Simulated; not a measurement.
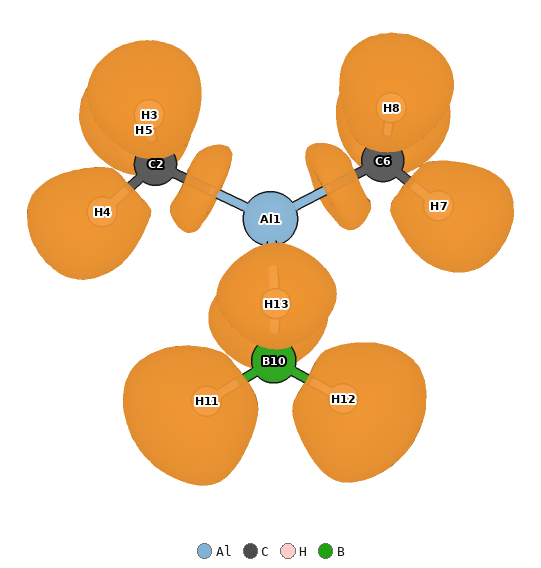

Figure. C2H10AlB. Isosurface of the ELF at 0.8 (orange), seen across its widest extent. Only the valence region is drawn (cores and ρ < 0.01 e/Å³ removed).

Geometry: r2SCAN-D4/def2-SVP.

Theory: RKS PBE0-D4/def2-TZVP.

```xyz
14

Al    0.1198   -0.1050    0.0855
C    -0.2957   -0.5860    1.9260
H    -0.3342   -1.6814    2.0587
H    -1.2626   -0.1783    2.2622
H     0.4779   -0.2197    2.6235
C     1.7073   -0.6055   -0.9248
H     1.6714   -0.2570   -1.9696
H     1.8497   -1.7001   -0.9437
H     2.6213   -0.1849   -0.4693
B    -1.3512    1.1376   -0.9585
H    -2.3579    1.4901   -0.3905
H    -1.1535    1.4700   -2.1034
H    -1.3330   -0.1451   -0.9303
H    -0.3594    1.5653   -0.2657
```

### What do the ELF domains correspond to?

At this value the surface marks out two regions between bonded Al–C atoms (shared pairs) and ten regions around hydrogen nuclei. Profiles from the grid: C–Al (1.95 Å): the ELF peaks at about 0.95 between the atoms; a polar covalent bond. Al–B (2.19 Å): the ELF peaks at about 0.60 in the valence shell of B, 0.9 Å from its nucleus, and is about 0.55 at the midpoint.

Timing: the PBE0-D4/def2-TZVP single point behind this (14 atoms in its input) took 1.7 s of wall time on 4 threads of Arm Neoverse V2. Command: `dft run in.yaml --threads 4 --pin off --events-out ev --progress --plain --max-ram 3916MiB`. The host was shared with other jobs. The program was a development build.
